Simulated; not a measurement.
# Zn/BeO/Ru: conductance against the thickness of the layer, part 5 of 6

How fast does the current through Zn/BeO/Ru fall with each added layer? The lower electrode is Zn hcp(0001), the upper one Ru hcp(0001); the barrier is BeO wurtzite(0001) (whole bilayers). In the first transport cell, after relaxation, the nearest pair of electrode and barrier is Zn–O at 2.13 Å, along the normal, at the lower face and Ru–Be at 2.68 Å, along the normal, at the upper one. All share a net of side 2.685 Å, which strains the lower electrode by +0.9 %, the upper one by -1.3 % and the barrier by -0.9 %, against typed lattice constants near PBE's. The first steps treat the bulk electrodes alone.

PBE DFT, plane waves, PAW files (the session's first sound run).

So far, transmission at the Fermi level (a spin, zone mean): step 5 (T(E) of the junction) 2.4e-4; step 6 (conductance on a fine mesh, atomic planes in the barrier 4, gap between the …) 0.0160; step 7 (conductance, 30 atoms) 2.0e-4. Also channels of the lower lead: step 5 0.701; step 7 0.661.

## (8) Conductance on a fine mesh, atomic planes in the barrier 12, gap between the electrodes 16.37 Å

Level of this step: PBE DFT, plane waves, PAW files; ballistic transmission by layer matching between semi-infinite leads.

System of this step: Zn/BeO/Ru. The cell holds 34 atoms: 11 Zn, 6 O, 6 Be and 11 Ru. Its edges and angles: a = 2.685 Å, b = 2.685 Å, c = 76.926 Å, α = 90.0°, β = 90.0°, γ = 120.0°. Regions: left electrode, 11 atoms (11 Zn); barrier, 12 atoms (6 O and 6 Be); right electrode, 11 atoms (11 Ru). Vacuum lies along c.

Barrier layers are added or taken out in the middle, and the relaxed faces stay.

Contents of input.yaml:

```yaml
crystal:
  lattice:
    - [2.685, 0.0, 0.0]
    - [-1.3425, 2.3252782092, 0.0]
    - [0.0, 0.0, 76.9260803423]
  atoms:
    - { symbol: Zn, position: [0.33333333, 0.66666667, 0.0909964471] }
    - { symbol: Zn, position: [0.0, 0.0, 0.1234510272] }
    - { symbol: Zn, position: [0.33333333, 0.66666667, 0.1559056073] }
    - { symbol: Zn, position: [0.0, 0.0, 0.1883601874] }
    - { symbol: Zn, position: [0.33333333, 0.66666667, 0.2208147675] }
    - { symbol: Zn, position: [0.0, 0.0, 0.2532693476] }
    - { symbol: Zn, position: [0.33333333, 0.66666667, 0.2857239277] }
    - { symbol: Zn, position: [0.0, 0.0, 0.3181785079] }
    - { symbol: Zn, position: [0.33333333, 0.66666667, 0.350633088] }
    - { symbol: Zn, position: [0.0, 0.0, 0.3830876681] }
    - { symbol: Zn, position: [0.33333333, 0.66666667, 0.4153778691] }
    - { symbol: O, position: [0.33333333, 0.66666667, 0.443103409] }
    - { symbol: Be, position: [0.66666667, 0.33333333, 0.4493375354] }
    - { symbol: O, position: [0.66666667, 0.33333333, 0.4717370296] }
    - { symbol: Be, position: [0.33333333, 0.66666667, 0.4781559361] }
    - { symbol: O, position: [0.33333333, 0.66666667, 0.5004888413] }
    - { symbol: Be, position: [0.66666667, 0.33333333, 0.5069220897] }
    - { symbol: O, position: [0.66666667, 0.33333333, 0.5293423424] }
    - { symbol: Be, position: [0.33333333, 0.66666667, 0.5357612489] }
    - { symbol: O, position: [0.33333333, 0.66666667, 0.5580941541] }
    - { symbol: Be, position: [0.66666667, 0.33333333, 0.5645274024] }
    - { symbol: O, position: [0.66666667, 0.33333333, 0.5869476551] }
    - { symbol: Be, position: [0.33333333, 0.66666667, 0.5933228268] }
    - { symbol: Ru, position: [0.33333333, 0.66666667, 0.6282162129] }
    - { symbol: Ru, position: [0.0, 0.0, 0.6558162462] }
    - { symbol: Ru, position: [0.33333333, 0.66666667, 0.6839481691] }
    - { symbol: Ru, position: [0.0, 0.0, 0.7120800921] }
    - { symbol: Ru, position: [0.33333333, 0.66666667, 0.7402120151] }
    - { symbol: Ru, position: [0.0, 0.0, 0.768343938] }
    - { symbol: Ru, position: [0.33333333, 0.66666667, 0.796475861] }
    - { symbol: Ru, position: [0.0, 0.0, 0.824607784] }
    - { symbol: Ru, position: [0.33333333, 0.66666667, 0.852739707] }
    - { symbol: Ru, position: [0.0, 0.0, 0.8808716299] }
    - { symbol: Ru, position: [0.33333333, 0.66666667, 0.9090035529] }
kpoints:
  mp_grid: { grid: [12, 12, 1] }
scf:
  occupations: { method: fermi_dirac, width: 0.1 }
  max_iter: 150
hamiltonian:
  xc: pbe
output:
  transmission:
    kmesh: [36, 36]
    e_range: [-0.26, 0.27]
    de: 0.0375
    leads: [[4, 6], [28, 30]]
```

Command:

```sh
$ dft run input.yaml --threads 4 --pin off --max-ram 10240MiB --backend cpu --events-out ev --progress --plain --runs-dir out
```

Numbers of over 12 decimals in the logs are rounded to 6 here.

Output:

```text
[...]
Crystal: 34 atoms, lattice volume = 480.278 Å³
Basis set: ecut = 420 eV, 9551 PW (Γ)
Bands: 214, of which v1, the nominal top of the filled ones, is band 178 counted from 1 (177 counted from 0)
Symmetry: 6 space group operations
[...]
k-points: 19 of 144 (time reversal used)
[...]
channels       : 6.612654e-1 a spin
[...]
slowest decay  : 0.0085 /Å at (0.2500, 0.1111)
[...]
filled         : 12.0 meV over the level at which it is neutral
    channels       : 1.334877e0 a spin
[...]
slowest decay  : 0.0562 /Å at (0.2778, 0.1944)
  junction   : crystal 0 to crystal 1, 18.93 to 56.56 Å
    transmission   : 3.908525e-6 a spin
[...]
resistance     : 1.7195e2 Ω µm² beyond half of each lead's own
[key lines of the parts left out:]
SCF converged after 12 iterations
Free energy (F): -105151.019341 eV
Fermi energy:    11.946392 eV
```

The job ended after 3.4 min (4 threads of Arm Neoverse V2, shared host; peak memory 3 GiB).

G = 5.8e9 S/m² (1/G = 172 Ω µm²), 0.020 times the step before of this kind. The largest error estimate is 38 %, from the mesh across the current. In the worse lead the potential repeats within 31 meV, which the program flags as too much for a lead, so G carries that doubt.

## (9) Comparing the runs

Times are for 4 threads of Arm Neoverse V2, shared host. The series side by side:

```csv
no.,gap between the electrodes (Å),junction conductance (S/m²),resistance-area product beyond the leads (Ω um²),time,memory (GiB)
1,7.51,2.31e13,0.04234,2.6 min,2.6
2,11.94,2.90e11,3.444,3.7 min,2.8
3,16.37,5.82e9,171.9,3.4 min,3.0
```

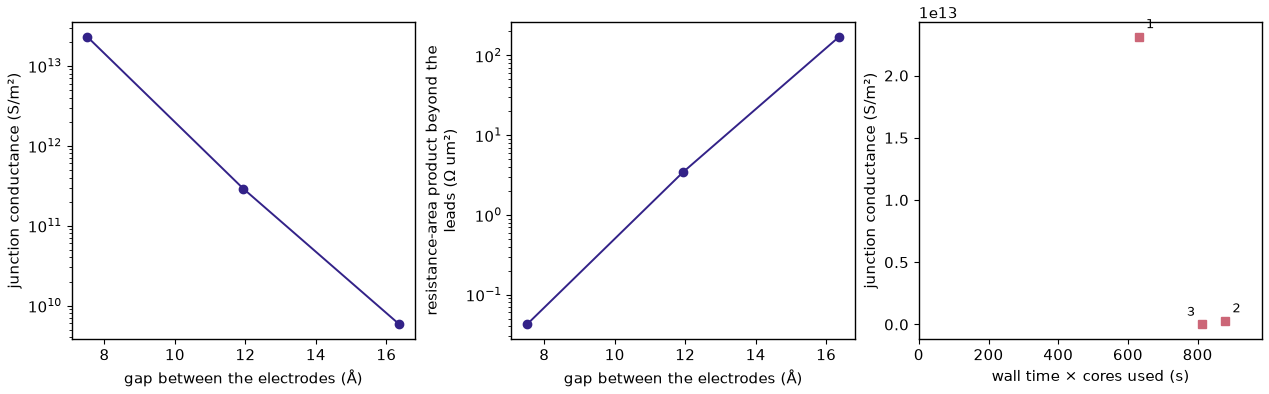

The series as plots; the last panel sets the first result against cost, with the runs numbered as in the table.

The runs together. Table of transmission, zone mean by energy, zero at the Fermi level:

| energy (eV) | 7.51 | 11.94 | 16.37 |
| --- | --- | --- | --- |
| -0.260 | 0.0210 | 3.5e-4 | 7.7e-6 |
| -0.223 | 0.0197 | 3.2e-4 | 7.0e-6 |
| -0.185 | 0.0194 | 3.4e-4 | 6.6e-6 |
| -0.147 | 0.0264 | 2.9e-4 | 6.3e-6 |
| -0.110 | 0.0220 | 2.9e-4 | 6.1e-6 |
| -0.072 | 0.0185 | 2.7e-4 | 5.8e-6 |
| -0.035 | 0.0193 | 2.7e-4 | 5.7e-6 |
| 0.003 | 0.0160 | 2.0e-4 | 3.9e-6 |
| 0.040 | 0.0190 | 2.0e-4 | 3.9e-6 |
| 0.077 | 0.0234 | 1.9e-4 | 3.5e-6 |
| 0.115 | 0.0174 | 1.8e-4 | 3.2e-6 |
| 0.152 | 0.0127 | 1.2e-4 | 2.0e-6 |
| 0.190 | 0.0126 | 1.2e-4 | 1.9e-6 |
| 0.228 | 0.0104 | 1.0e-4 | 1.7e-6 |
| 0.265 | 0.00885 | 9.5e-5 | 1.6e-6 |

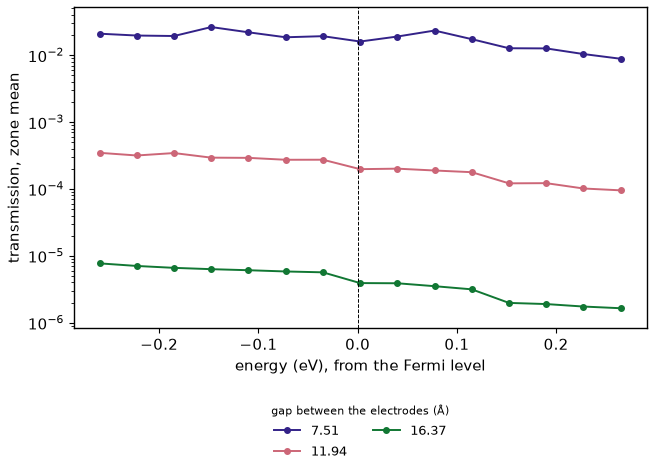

Transmission, zone mean against energy.

## (10) Decay with thickness

This step: Fit of the logarithm of the conductance against the barrier's thickness, from PBE DFT, plane waves, PAW files.

No new run: the logarithm is fitted against the thickness.

This step gave:

| Item | Value |
| --- | --- |
| decay constant of the conductance | 0.94 Å⁻¹ |
| r.m.s. misfit of ln G | 0.11 |

From the end points alone, β = ln(2.31e+13 / 5.82e+09) / 8.86 Å = 8.29 / 8.86 Å = 0.94 Å⁻¹.

## (11) A check of the settings, 30 atoms

This step: PBE DFT, plane waves, PAW files; ballistic transmission by layer matching between semi-infinite leads; changed: output.transmission.e_range = [0, 2], output.transmission.de = 0.05.

System of this step: Zn/BeO/Ru. The cell holds 30 atoms: 11 Zn, 4 O, 4 Be and 11 Ru. Cell: a = 2.685 Å, b = 2.685 Å, c = 72.495 Å, α = 90.0°, β = 90.0°, γ = 120.0°. Regions: left electrode, 11 atoms (11 Zn); barrier, 8 atoms (4 O and 4 Be); right electrode, 11 atoms (11 Ru). Vacuum lies along c.

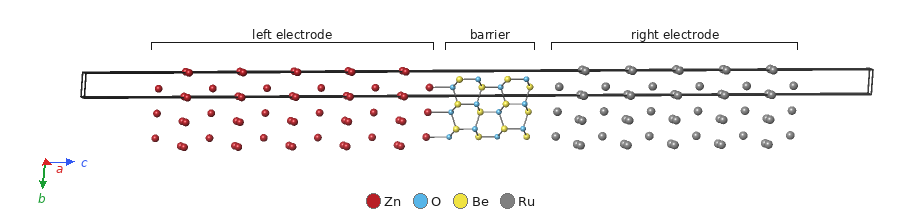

The cell of this step (zinc red, oxygen blue, beryllium yellow, ruthenium grey). 1×3×1 cells are drawn. Some periodic images of atoms are drawn too.

This run repeats an earlier one, its twin (the spectrum run, 8 atomic planes between the electrodes), with two settings changed (output.transmission.e_range, output.transmission.de; files written aside). It is meant to test what the energy window and step decide. Where the input is shown as a difference, that is against the step before, not the twin.

Contents of input.yaml:

```yaml
crystal:
  lattice:
    - [2.685, 0.0, 0.0]
    - [-1.3425, 2.3252782092, 0.0]
    - [0.0, 0.0, 72.4947294225]
  atoms:
    - { symbol: Zn, position: [0.33333333, 0.66666667, 0.0965587437] }
    - { symbol: Zn, position: [0.0, 0.0, 0.1309971596] }
    - { symbol: Zn, position: [0.33333333, 0.66666667, 0.1654355754] }
    - { symbol: Zn, position: [0.0, 0.0, 0.1998739912] }
    - { symbol: Zn, position: [0.33333333, 0.66666667, 0.234312407] }
    - { symbol: Zn, position: [0.0, 0.0, 0.2687508229] }
    - { symbol: Zn, position: [0.33333333, 0.66666667, 0.3031892387] }
    - { symbol: Zn, position: [0.0, 0.0, 0.3376276545] }
    - { symbol: Zn, position: [0.33333333, 0.66666667, 0.3720660703] }
    - { symbol: Zn, position: [0.0, 0.0, 0.4065044861] }
    - { symbol: Zn, position: [0.33333333, 0.66666667, 0.4407684749] }
    - { symbol: O, position: [0.33333333, 0.66666667, 0.4701887808] }
    - { symbol: Be, position: [0.66666667, 0.33333333, 0.4768039776] }
    - { symbol: O, position: [0.66666667, 0.33333333, 0.5005726751] }
    - { symbol: Be, position: [0.33333333, 0.66666667, 0.5073839471] }
    - { symbol: O, position: [0.33333333, 0.66666667, 0.5310819852] }
    - { symbol: Be, position: [0.66666667, 0.33333333, 0.5379084756] }
    - { symbol: O, position: [0.66666667, 0.33333333, 0.5616992005] }
    - { symbol: Be, position: [0.33333333, 0.66666667, 0.5684640643] }
    - { symbol: Ru, position: [0.33333333, 0.66666667, 0.6054903618] }
    - { symbol: Ru, position: [0.0, 0.0, 0.6347774892] }
    - { symbol: Ru, position: [0.33333333, 0.66666667, 0.6646290189] }
    - { symbol: Ru, position: [0.0, 0.0, 0.6944805485] }
    - { symbol: Ru, position: [0.33333333, 0.66666667, 0.7243320782] }
    - { symbol: Ru, position: [0.0, 0.0, 0.7541836079] }
    - { symbol: Ru, position: [0.33333333, 0.66666667, 0.7840351376] }
    - { symbol: Ru, position: [0.0, 0.0, 0.8138866672] }
    - { symbol: Ru, position: [0.33333333, 0.66666667, 0.8437381969] }
    - { symbol: Ru, position: [0.0, 0.0, 0.8735897266] }
    - { symbol: Ru, position: [0.33333333, 0.66666667, 0.9034412563] }
kpoints:
  mp_grid: { grid: [12, 12, 1] }
scf:
  occupations: { method: fermi_dirac, width: 0.1 }
  max_iter: 150
hamiltonian:
  xc: pbe
output:
  transmission:
    kmesh: [18, 18]
    e_range: [0, 2]
    de: 0.05
    leads: [[4, 6], [24, 26]]
  dos: { projected: true, e_range: [-6, 5], de: 0.05 }
  write_potential: true
  write_density: true
  volumetric_format: npy
```

Output:

```text
[...]
Crystal: 30 atoms, lattice volume = 452.612 Å³
Basis set: ecut = 420 eV, 8985 PW (Γ)
Bands: 204, of which v1, the nominal top of the filled ones, is band 170 counted from 1 (169 counted from 0)
Symmetry: 6 space group operations
[...]
k-points: 19 of 144 (time reversal used)
[...]
SCF iter   1: F=—  HF=-103827.277793 eV  |F-HF|=—  |Δ(HF+E_count)|=         —  Δρ=3.06e-2  dr2=1.49e3  ethr=1.77e-3  ⟨swp⟩=9.1  Hψ=18880  notcnv=0  defer=48
[...]
SCF iter  11: F=-103824.651992 eV  HF=-103824.651992 eV  |F-HF|=7.82e-8  |Δ(HF+E_count)|=   4.56e-8  Δρ=2.49e-6  dr2=7.94e-8  ethr=2.94e-11  ⟨swp⟩=12.9  Hψ=19582  notcnv=0
SCF 1 converged in 11 iterations: F = -103824.651992 eV  dr2 = 7.94e-8
[...]
transmission: 234 of 2331 steps passed
transmission: 467 of 2331 steps passed
[...]
transmission: 2331 of 2331 steps passed
[...]
SCF converged after 11 iterations
Free energy (F): -103824.651992 eV
[...]
Internal energy: -103824.218601 eV  (E = F + TS)
E sigma→0 (E₀):  -103824.435296 eV
Entropy (-TS):   -0.433391 eV (-14.446 meV/atom)
Fermi energy:    12.143214 eV
[...]
--- Band table (eV; the first three rows and the last of 19) ---
  k-point 0: bands = [... 166 lower, 10.2068, 10.5598, 10.9014, 10.9710, 10.9710, 11.2352, 11.2352, 11.3483, ... 30 higher]
  k-point 1: bands = [... 166 lower, 10.3899, 10.4854, 10.7255, 10.8464, 10.9031, 11.0685, 11.1166, 11.1414, ... 30 higher]
  k-point 2: bands = [... 166 lower, 10.5132, 10.6183, 10.6201, 10.6370, 10.8367, 10.9032, 10.9653, 11.1296, ... 30 higher]
  k-point 18: bands = [... 166 lower, 12.6724, 12.7180, 12.7339, 12.7419, 12.8542, 12.9065, 13.0752, 13.1039, ... 30 higher]
--- Transmission ---
  basis      : 55 plane waves across, 63 finite elements along
  points     : 37, standing for a mesh of 18 x 18
[...]
channels       : 7.006173e-1 a spin
[...]
slowest decay  : 0.0497 /Å at (0.3333, 0.0000)
[...]
channels       : 1.376543e0 a spin
[...]
slowest decay  : 0.0632 /Å at (0.2778, 0.0556)
  junction   : crystal 0 to crystal 1, 18.93 to 52.13 Å
    transmission   : 2.422122e-4 a spin
[...]
```

Elapsed: 2.8 min, on 4 threads; peak memory 3.3 GiB; 10 min of CPU time.

This step gave:

```
free energy                                         : -103824.6520 eV
Fermi energy                                        : 12.14 eV
transmission at the Fermi level (a spin, zone mean) : 2.42e-4
channels of the lower lead                          : 0.7006
channels of the upper lead                          : 1.377
potential step in the lower lead                    : 31.1 meV
potential step in the upper lead                    : 5.2 meV
```

One spin. The transmission, zone mean by energy, zero at the Fermi level:

| energy (eV) | transmission, zone mean |
| --- | --- |
| 0.000 | 2.4e-4 |
| 0.150 | 9.8e-5 |
| 0.300 | 7.3e-5 |
| 0.450 | 6.6e-5 |
| 0.600 | 4.9e-5 |
| 0.750 | 6.9e-5 |
| 0.850 | 7.3e-5 |
| 0.900 | 5.4e-5 |
| 1.100 | 6.3e-5 |
| 1.250 | 5.7e-5 |
| 1.400 | 6.9e-5 |
| 1.550 | 7.9e-5 |
| 1.600 | 8.7e-5 |
| 1.700 | 8.2e-5 |
| 1.850 | 7.8e-5 |
| 2.000 | 8.1e-5 |

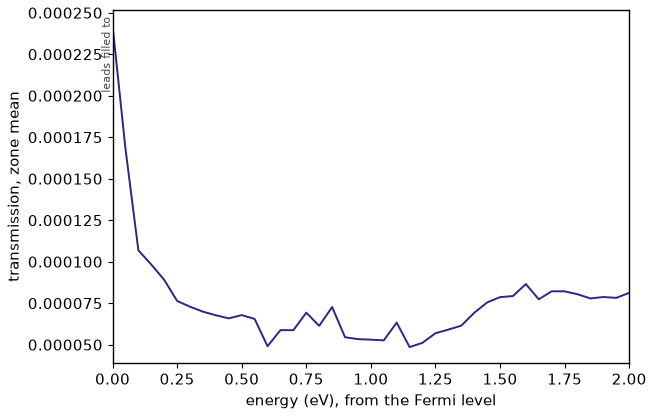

Transmission, zone mean, plotted against energy.

One spin. Table of open channels, zone mean by energy, zero at the Fermi level:

```csv
energy (eV),lower lead,upper lead
0.000,0.701,1.38
0.200,0.725,1.32
0.400,0.781,1.40
0.600,0.855,1.54
0.800,0.966,1.82
1.000,0.991,1.91
1.200,1.06,1.90
1.400,1.19,2.05
1.600,1.31,1.56
1.800,1.16,1.22
2.000,1.19,0.556
```

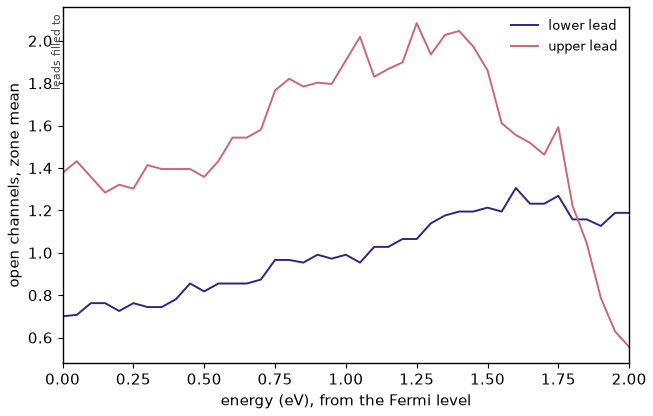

Open channels, zone mean, plotted against energy.

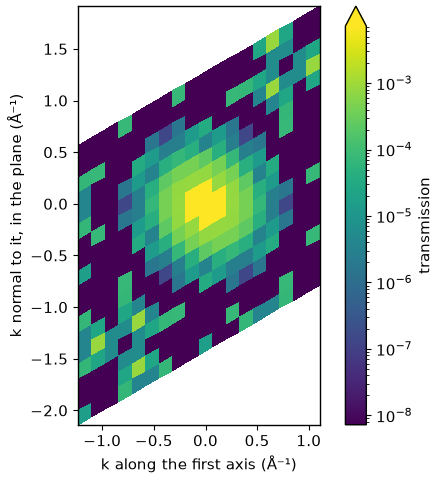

Transmission over k1 and k2. At 0.0000 eV from the Fermi level; zeros and values more than six decades under the largest are shown at that floor.

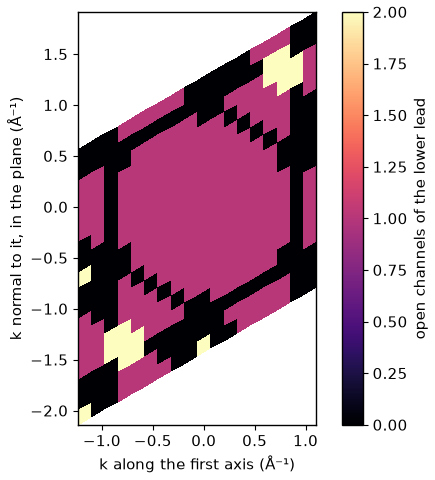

Open channels of the lower lead over k1 and k2. At 0.0000 eV from the Fermi level.

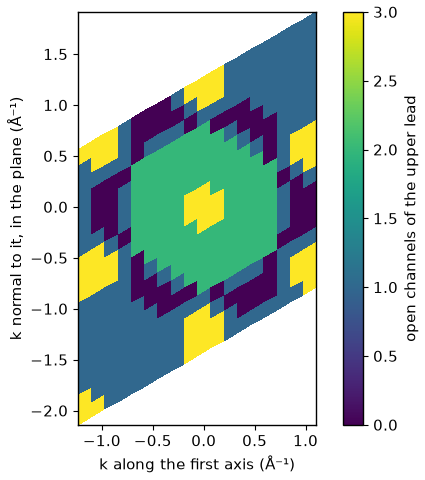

Open channels of the upper lead over k1 and k2. At 0.0000 eV from the Fermi level.

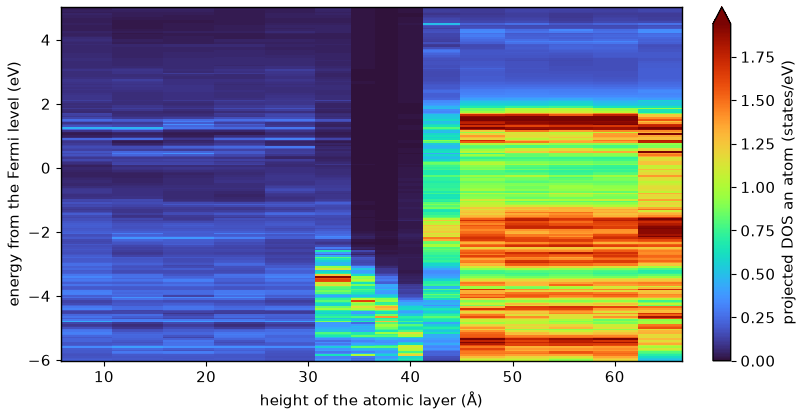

Projected DOS an atom over height of the atomic layer and energy from the Fermi level. Layers: Zn Zn Zn Zn Zn Zn Zn Zn Zn Zn Zn O Be O Be O Be O Be Ru Ru Ru Ru Ru Ru Ru Ru Ru Ru Ru; projections on atoms miss part of the total, and the computed bands can run out at the top of the range; a column is the mean of 2 neighbouring layers, the last of those left over.

The transmission at the Fermi level, both spins, is 4.8e-4 against 4.8e-4 in the twin: no change within 1 %.

(Part 5 of 6 ends here.)

[Logs are printed without paths, hosts, clocks, repeated set-up lines and the standing remarks that a program may print on its own settings, such as how far it seeks lower states.]

[Hosts, paths, dates, database ids (printed as entryN), source tags and the programs' standing remarks are cut or masked in the printed files.]
